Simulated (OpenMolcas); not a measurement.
Multiconfigurational calculation: Cm⁴⁺ complex (part 2 of 2)

The same run, continued: Cm⁴⁺ with 2 ligands (I; linear, 2.72 Å), with no charges around it. Method: state-averaged CASSCF, active space 6 electrons in the shell 5f, basis ANO-RCC-VDZP on the metal and ANO-RCC-VDZP on the ligands, DKH2 scalar Hamiltonian, spin-orbit coupling by RASSI with atomic mean-field integrals (OpenMolcas).

### The program's output (extracts), continued
```
--- RASSI ---
SPIN-FREE ENERGIES:
  (Shifted by EMIN (a.u.) =     -45412.1914275750)

 SF State       Relative EMIN(au)   Rel lowest level(eV)    D:o, cm**(-1)      Abs_M

     1             0.0000000000        0.0000000000              0.0000         0.0
     2             0.0190327876        0.5179085339           4177.2140         1.0
     3             0.0190327876        0.5179085339           4177.2140         1.0
     4             0.0352846812        0.9601450895           7744.0924         2.0
     5             0.0352846812        0.9601450895           7744.0924         2.0
     6             0.0436166021        1.1868682077           9572.7377         3.0
     7             0.0436166021        1.1868682077           9572.7377         3.0
     8             0.1042494507        2.8367720703          22880.1098         1.0
     9             0.1042494507        2.8367720703          22880.1098         1.0
    10             0.1064729180        2.8972756968          23368.1044         0.0
    11             0.1099785483        2.9926687572          24137.5014         5.0
    12             0.1099785483        2.9926687572          24137.5014         5.0
    13             0.1106980370        3.0122470402          24295.4109         4.0
    14             0.1106980370        3.0122470402          24295.4109         4.0
    15             0.1132368793        3.0813324592          24852.6223         6.0
    16             0.1132368793        3.0813324592          24852.6223         6.0
    17             0.1138071787        3.0968510964          24977.7886         2.0
    18             0.1138071787        3.0968510964          24977.7886         2.0
    19             0.1145959502        3.1183146628          25150.9039         3.0
    20             0.1145959502        3.1183146628          25150.9039         3.0
    21             0.1163913462        3.1671698764          25544.9478         2.0
    22             0.1163913462        3.1671698764          25544.9478         2.0
    23             0.1172391723        3.1902403995          25731.0241         1.0
    24             0.1172391723        3.1902403995          25731.0241         1.0
    25             0.1199785201        3.2647818527          26332.2415         7.0
    26             0.1199785201        3.2647818527          26332.2415         7.0
    27             0.1215901119        3.3086354986          26685.9450         0.0
    28             0.1245240241        3.3884713160          27329.8643         2.0
    29             0.1245240241        3.3884713160          27329.8643         2.0
    30             0.1253779689        3.4117083391          27517.2835         0.0
    31             0.1267502925        3.4490511647          27818.4737         1.0
    32             0.1267502925        3.4490511647          27818.4737         1.0
    33             0.1280744289        3.4850827535          28109.0881         8.0
    34             0.1280744289        3.4850827535          28109.0881         8.0
    35             0.1291915429        3.5154809732          28354.2663         3.0
    36             0.1291915429        3.5154809732          28354.2663         3.0
    37             0.1292899325        3.5181582915          28375.8603         0.0
    38             0.1312866637        3.5724921157          28814.0921         4.0
    39             0.1312866637        3.5724921157          28814.0921         4.0
    40             0.1316900696        3.5834693489          28902.6295         1.0
Eigenvalues of complex Hamiltonian:
   -----------------------------------
  (Shifted by EMIN (a.u.) =     -45412.1914275750)

 SO State       Relative EMIN(au)   Rel lowest level(eV)    D:o, cm**(-1)      Omega

     1            -0.0491780878        0.0000000000              0.0000         0.0
     2            -0.0422535366        0.1884266377           1519.7633         1.0
     3            -0.0422535366        0.1884266373           1519.7633         1.0
     4            -0.0312866008        0.4868521632           3926.7275         2.0
     5            -0.0312866008        0.4868521632           3926.7275         2.0
     6            -0.0227007140        0.7204860449           5811.1119         0.0
     7            -0.0210528501        0.7653267065           6172.7762         3.0
     8            -0.0210528501        0.7653267065           6172.7762         3.0
     9            -0.0130409432        0.9833417995           7931.1865         0.0
    10            -0.0129930761        0.9846443291           7941.6921         1.0
    11            -0.0129930761        0.9846443295           7941.6921         1.0
    12            -0.0050019585        1.2020937186           9695.5397         2.0
    13            -0.0050019585        1.2020937187           9695.5397         2.0
    14            -0.0044943464        1.2159065460           9806.9477         1.0
    15            -0.0044943464        1.2159065459           9806.9477         1.0
    16             0.0006873444        1.3569075372          10944.1974         2.0
    17             0.0006873444        1.3569075371          10944.1974         2.0
    18             0.0011307158        1.3689722878          11041.5061         3.0
    19             0.0011307158        1.3689722878          11041.5061         3.0
    20             0.0014277519        1.3770550505          11106.6980         0.0
    21             0.0038818041        1.4438332144          11645.3002         4.0
    22             0.0038818041        1.4438332144          11645.3002         4.0
    23             0.0046043699        1.4634952305          11803.8851         0.0
    24             0.0096348093        1.6003804608          12907.9389         1.0
    25             0.0096348093        1.6003804609          12907.9389         1.0
    26             0.0117301111        1.6573965251          13367.8045         1.0
    27             0.0117301110        1.6573965244          13367.8045         1.0
    28             0.0152544869        1.7532996780          14141.3156         2.0
    29             0.0152544869        1.7532996777          14141.3156         2.0
    30             0.0193082658        1.8636086213          15031.0172         0.0
    31             0.0195870647        1.8711951256          15092.2065         3.0
    32             0.0195870647        1.8711951257          15092.2065         3.0
    33             0.0199689288        1.8815861769          15176.0160         0.0
    34             0.0232494568        1.9708538902          15896.0086         4.0
    35             0.0232494568        1.9708538902          15896.0086         4.0
    36             0.0252806144        2.0261245062          16341.7962         1.0
    37             0.0252806144        2.0261245062          16341.7962         1.0
    38             0.0271593388        2.0772472013          16754.1286         5.0
    39             0.0271593388        2.0772472013          16754.1286         5.0
    40             0.0295794386        2.1431014714          17285.2791         2.0
    41             0.0295794386        2.1431014713          17285.2791         2.0
Weights of the five most important spin-orbit-free states for each spin-orbit state.

 SO State  Total energy (au)           Spin-free states, spin, and weights
 -------------------------------------------------------------------------------------------------------
    1        -0.049178       1 3.0  0.3117    3 3.0  0.1126    2 3.0  0.1126   10 2.0  0.0982    8 2.0  0.0679
    2        -0.042254       1 3.0  0.4129    2 3.0  0.1937   10 2.0  0.0929    8 2.0  0.0859    3 3.0  0.0650
    3        -0.042254       1 3.0  0.4129    3 3.0  0.1937   10 2.0  0.0929    9 2.0  0.0859    2 3.0  0.0650
    4        -0.031287       1 3.0  0.5730    3 3.0  0.1225    2 3.0  0.1225   10 2.0  0.0554    9 2.0  0.0303
    5        -0.031287       1 3.0  0.5730    3 3.0  0.1225    2 3.0  0.1225   10 2.0  0.0554    9 2.0  0.0303
    6        -0.022701       5 3.0  0.1241    4 3.0  0.1241    2 3.0  0.1036    3 3.0  0.1036    7 3.0  0.1020
    7        -0.021053       1 3.0  0.7515    3 3.0  0.0559    2 3.0  0.0559    9 2.0  0.0269    8 2.0  0.0269
    8        -0.021053       1 3.0  0.7515    3 3.0  0.0559    2 3.0  0.0559    9 2.0  0.0269    8 2.0  0.0269
    9        -0.013041       1 3.0  0.3038    7 3.0  0.1456    6 3.0  0.1456   18 2.0  0.0835   17 2.0  0.0835
   10        -0.012993       2 3.0  0.3197    4 3.0  0.1527    5 3.0  0.1527    3 3.0  0.1252    8 2.0  0.0441
   11        -0.012993       3 3.0  0.3197    5 3.0  0.1527    4 3.0  0.1527    2 3.0  0.1252    9 2.0  0.0441
   12        -0.005002       3 3.0  0.3283    2 3.0  0.3283    5 3.0  0.1481    7 3.0  0.0205    6 3.0  0.0205
```

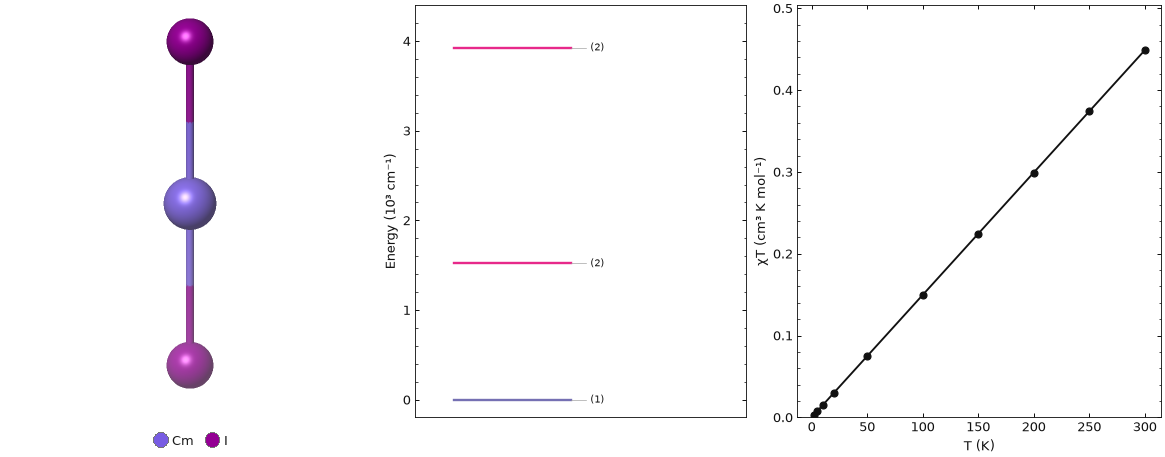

**Figure 2.** Cm⁴⁺ (5f⁶) with 2 ligands, I⁻, at 2.72 Å (arrangement: linear, D∞h), and its levels and susceptibility. Labels give the representation in O, Td, D4 or D3 as the site allows (double group for half-integer spin) where it could be assigned and, in brackets, the degeneracy; spin-free states, where drawn, share the zero of the spin-orbit levels. Powder susceptibility by Van Vleck's formula. The ground level is non-degenerate, 63 % from states of spin multiplicity 7 (of the 140 states of multiplicity 5, 85 enter the spin-orbit step). The next level lies at 1,520 cm⁻¹. χT is close to 0 cm³ K mol⁻¹ at 2 K and 0.449 at 300 K, an effective moment of 1.89 μB. The active orbitals hold 87 to 100 % metal character (Löwdin), and the Mulliken charge of the metal is +1.50.

### Results in brief

- outcome: converged
- energy of the lowest spin-free term: −45412.19143 hartree
- energy of the lowest spin-orbit level: −45412.24061 hartree
- largest spread among components of a term: 0.0 cm⁻¹
- wall time: 2.9 min
- peak memory: 1 GiB

### Notes

Without dynamic correlation the splittings between terms come out too large, often by 20 to 50 %. To bear in mind: high states of lower spin cut, order of 5f levels may be wrong; covalent bonds, ligand orbitals missing from the active space; distances are set from ionic radii, not optimised; spin-free states above about 43,000 cm⁻¹ are left out of the spin-orbit step.

Hardware: one thread of Arm Neoverse V1. The host was shared with other jobs.
